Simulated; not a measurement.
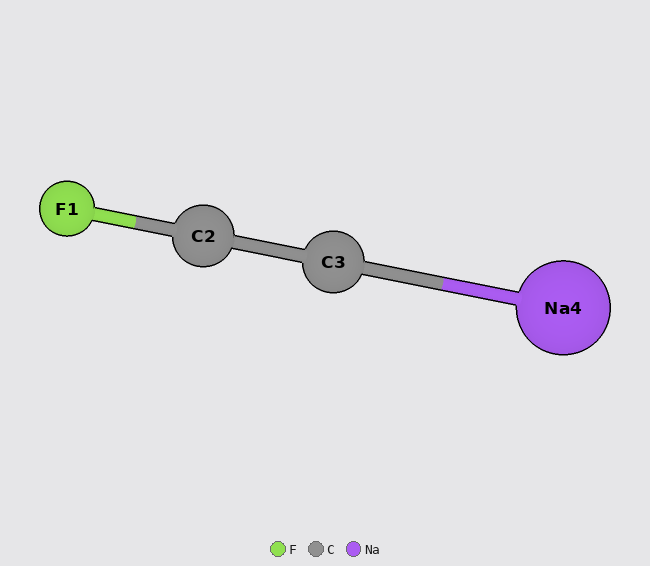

Atoms carry their numbers in the input. The computed structure is the end point of a PBE-D4/def2-SVP optimisation. No frequency run is at hand to confirm it as a minimum.

Estimate the angles F1–C2–C3, C2–C3–Na4.

| angle | degrees |
| --- | --- |
| F1–C2–C3 | 180.0 |
| C2–C3–Na4 | 179.9 |

The run behind this (4 atoms in its input) needed 36 s of wall time on 2 threads of Arm Neoverse V1. The host was shared, so the time is rough. The program was a development build.
